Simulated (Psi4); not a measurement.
**GaSiH4F (SMILES [F][GaH][SiH3]) at BLYP/def2-SVP**

What is the vertical singlet–triplet gap of GaSiH4F at BLYP/def2-SVP? 

The calculation is run with Psi4 1.11.

## (1) Starting point

GaSiH4F: 7 atoms, total charge 0, spin state singlet. SMILES: `[F][GaH][SiH3]`. Geometry: relaxed at PBE0-D4/def2-TZVP.

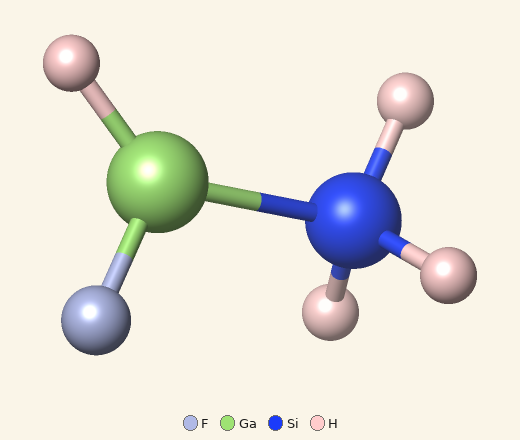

The structure, seen from a chosen angle (fluorine light blue, gallium green, silicon blue, hydrogen pink).

## (2) Energy and gradient at BLYP/def2-SVP

job.dat

```
memory 1600 mb

molecule mol {
  0 1
  F      0.231600    -2.152100     1.342200
  Ga     0.019100    -0.400000     1.279300
  Si    -0.029700     0.450800    -0.970800
  H     -0.096900     0.235400     2.704700
  H     -1.196100    -0.125700    -1.691600
  H     -0.144400     1.933400    -0.983000
  H      1.216400     0.058100    -1.680800
  symmetry c1
}

set {
  puream true
  e_convergence 1e-09
  d_convergence 1e-08
  scf_type pk
  dft_radial_points 99
  dft_spherical_points 590
}

gradient("blyp/def2-SVP")
```

Command:

```bash
$ psi4 -i job.dat -o job.out -n 1
```

job.out, cut to the lines that bear on the results:

```text
[...]
  Running in c1 symmetry.
[...]
  Nuclear repulsion =  246.997178545031261
[...]
  Multiplicity = 1
[...]
  Nalpha       = 29
  Nbeta        = 29
[...]
    Number of basis functions: 84
[...]
   @RKS iter   1: -2314.40403130841514   -1.59802e+00   3.06282e-02 DIIS/ADIIS
[...]
   @RKS iter  13: -2316.24927400420938   -1.22782e-11   2.73505e-09 DIIS
[...]
    Orbital Energies [Eh]
    ---------------------
    Doubly Occupied:
       1A   -371.038412     2A    -65.473734     3A    -45.355945
       4A    -40.224135     5A    -40.219995     6A    -40.219787
       7A    -24.238606     8A     -5.278039     9A     -5.066565
      10A     -3.616431    11A     -3.606412    12A     -3.604545
      13A     -3.488674    14A     -3.488185    15A     -3.488154
      16A     -0.986520    17A     -0.751487    18A     -0.749237
      19A     -0.747373    20A     -0.742954    21A     -0.738672
      22A     -0.492064    23A     -0.402993    24A     -0.325116
      25A     -0.319559    26A     -0.310568    27A     -0.307434
      28A     -0.305251    29A     -0.242848
[...]
  @RKS Final Energy: -2316.24927400420938
   => Energetics <=
    Nuclear Repulsion Energy =            246.9971785450312609
    One-Electron Energy =               -3718.5276440856255249
    Two-Electron Energy =                1263.2059487349915798
    DFT Exchange-Correlation Energy =    -107.9247571986065708
    Empirical Dispersion Energy =           0.0000000000000000
    VV10 Nonlocal Energy =                  0.0000000000000000
    Total Energy =                      -2316.2492740042093828
[...]
 Multipole Moments:
 ------------------------------------------------------------------------------------
     Multipole            Electronic (a.u.)      Nuclear  (a.u.)        Total (a.u.)
 ------------------------------------------------------------------------------------
 L = 1.  Multiply by 2.5417464519 to convert [e a0] to [Debye]
 Dipole X            :          0.3215621           -0.4068427           -0.0852806
 Dipole Y            :         -4.2212448            4.9629024            0.7416577
 Dipole Z            :          8.4084810           -8.5775386           -0.1690576
 Magnitude           :                                                    0.7654471
[...]
  -Total Gradient:
     Atom            X                  Y                   Z
    ------   -----------------  -----------------  -----------------
       1       -0.001360777436     0.011425793412    -0.001405437684
       2        0.000902377653    -0.007717280905     0.001583218271
       3        0.000028301651    -0.000436355641    -0.000739040730
       4        0.000337238796    -0.001623035164    -0.005304012437
       5        0.003875821205     0.001957347071     0.002739305851
       6        0.000391506424    -0.005072268538     0.000327851032
       7       -0.004159512097     0.001341094467     0.002718784451
[...]
```

Wall time 11 s (1 thread of Intel Xeon 6975P-C (Granite Rapids), shared host); peak memory 1 GiB.

## (3) The triplet: the energy at UBLYP/def2-SVP

input.inp

```
memory 1.6 GB

molecule {
  0 3
  F      0.43766057    -4.06687959     2.53639040
  Ga     0.03609377    -0.75589045     2.41752663
  Si    -0.05612487     0.85188854    -1.83454612
  H     -0.18311446     0.44484153     5.11114225
  H     -2.26030142    -0.23753857    -3.19666071
  H     -0.27287645     3.65359649    -1.85760078
  H      2.29866286     0.10979309    -3.17625167
  units au
  symmetry c1
}

set globals {
  basis                def2-SVP
  reference            uks
  puream               true
  e_convergence        1e-09
  d_convergence        1e-08
  scf_type             pk
  dft_radial_points    99
  dft_spherical_points 590
  maxiter              100
}

E, wfn = energy("blyp", return_wfn=True)
```

Command:

```bash
$ psi4 -i input.inp -o input.out -n 1
```

input.out, cut to the lines that bear on the results:

```text
[...]
  Running in c1 symmetry.
[...]
  Nuclear repulsion =  246.997178774620238
[...]
  Multiplicity = 3
[...]
  Nalpha       = 30
  Nbeta        = 28
[...]
    Number of basis functions: 84
[...]
   @UKS iter   1: -2314.05683373787178   -1.25082e+00   3.13153e-02 ADIIS/DIIS
[...]
   @UKS iter  16: -2316.10214078068293   -7.73070e-12   9.90717e-09 DIIS
[...]
   @S^2 Observed:                2.002475639E+00
[...]
    Orbital Energies [Eh]
    ---------------------
    Alpha Occupied:
       1A   -371.038076     2A    -65.522045     3A    -45.355842
       4A    -40.221858     5A    -40.221739     6A    -40.220329
       7A    -24.262755     8A     -5.277578     9A     -5.111083
      10A     -3.610954    11A     -3.607819    12A     -3.607242
      13A     -3.537372    14A     -3.531563    15A     -3.530935
      16A     -1.008328    17A     -0.751763    18A     -0.750043
      19A     -0.746751    20A     -0.743565    21A     -0.740551
      22A     -0.524148    23A     -0.423814    24A     -0.354454
      25A     -0.341629    26A     -0.338824    27A     -0.330367
      28A     -0.322876    29A     -0.286469    30A     -0.104876
    Alpha Virtual:
[...]
  @UKS Final Energy: -2316.10214078068293
   => Energetics <=
    Nuclear Repulsion Energy =            246.9971787746202381
    One-Electron Energy =               -3717.6332933286985281
    Two-Electron Energy =                1262.3879996975106224
    DFT Exchange-Correlation Energy =    -107.8540259241152199
    Empirical Dispersion Energy =           0.0000000000000000
    VV10 Nonlocal Energy =                  0.0000000000000000
    Total Energy =                      -2316.1021407806829302
[...]
 Multipole Moments:
 ------------------------------------------------------------------------------------
     Multipole            Electronic (a.u.)      Nuclear  (a.u.)        Total (a.u.)
 ------------------------------------------------------------------------------------
 L = 1.  Multiply by 2.5417464519 to convert [e a0] to [Debye]
 Dipole X            :          0.3078838           -0.4068427           -0.0989589
 Dipole Y            :         -4.0746484            4.9629024            0.8882541
 Dipole Z            :          8.0030162           -8.5775385           -0.5745224
 Magnitude           :                                                    1.0624801
[...]
```

Run time: 15 s. Hardware: 1 thread of Intel Xeon 6975P-C (Granite Rapids), shared host; peak memory 1 GiB.

## (4) Outcome

Level: BLYP/def2-SVP.

| quantity | value |
| --- | --- |
| singlet: total energy | -2316.24927 Eh |
| singlet: dipole moment | 1.95 D |
| singlet: HOMO energy | -6.61 eV |
| singlet: LUMO energy | -2.51 eV |
| singlet: HOMO–LUMO gap | 4.10 eV |
| singlet: largest force on an atom | 0.596 eV/Å |
| triplet: total energy | -2316.10214 Eh |
| triplet: dipole moment | 2.70 D |
| triplet: HOMO energy (highest over α and β) | -2.85 eV |
| triplet: ⟨S²⟩ | 2.002 |
| vertical energy of the triplet above the singlet | 4.004 eV |

**Reading.** At this shape the triplet lies 4.00 eV (386 kJ/mol) above the singlet. The largest force (singlet) is 0.60 eV/Å: the shape isn't a stationary point for this species at this level.
